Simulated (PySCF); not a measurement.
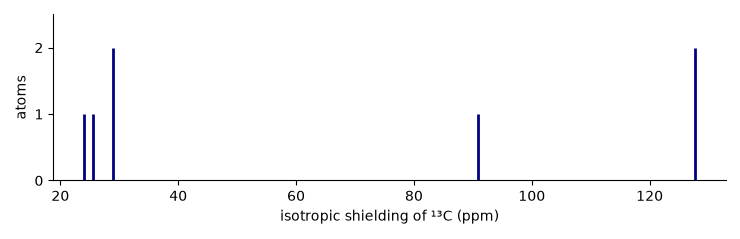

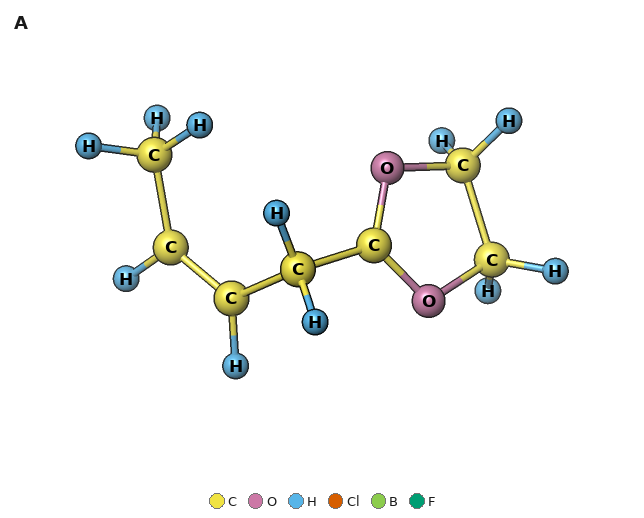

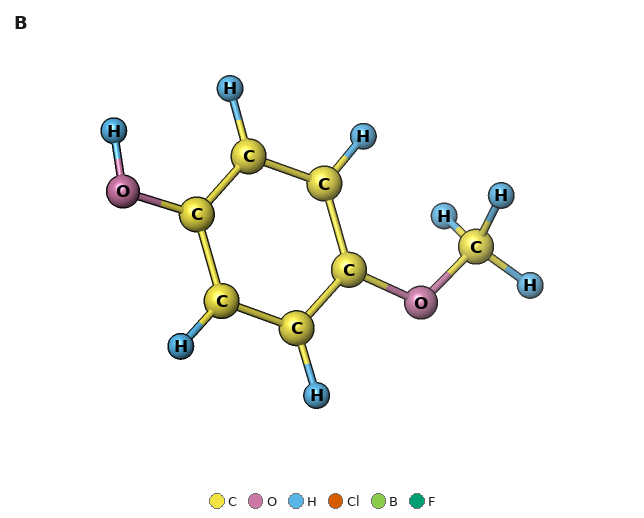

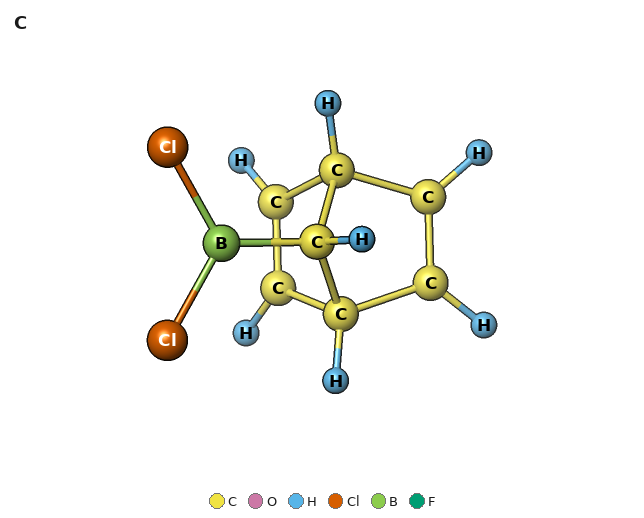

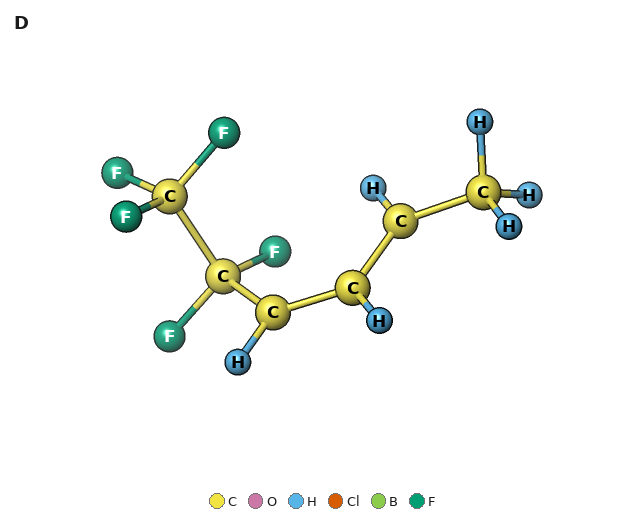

The sticks are computed shieldings of one of the molecules, for one fixed geometry (PBE0-D3(BJ)/def2-SVP) with near-equal lines merged to their mean. Low shielding means a high chemical shift. Method: GIAO PBE0/pcSseg-1 NMR shielding, non-relativistic, IEF-PCM chloroform (PySCF 2.14.0).

> Match the spectrum to a structure.

C, `ClB(Cl)[C@H]1[C@H]2C=C[C@@H]1C=C2`. Its 7 C atoms give lines at 24.0, 25.5, 29.0 (2 atoms), 90.9, 127.7 (2 atoms) ppm.

Cost: 4 timed runs behind this (PBE0/pcSseg-1 NMR shielding; inputs of 17 to 20 atoms) needed 73 s to 1.7 min of wall time each, on one thread (processor not recorded).
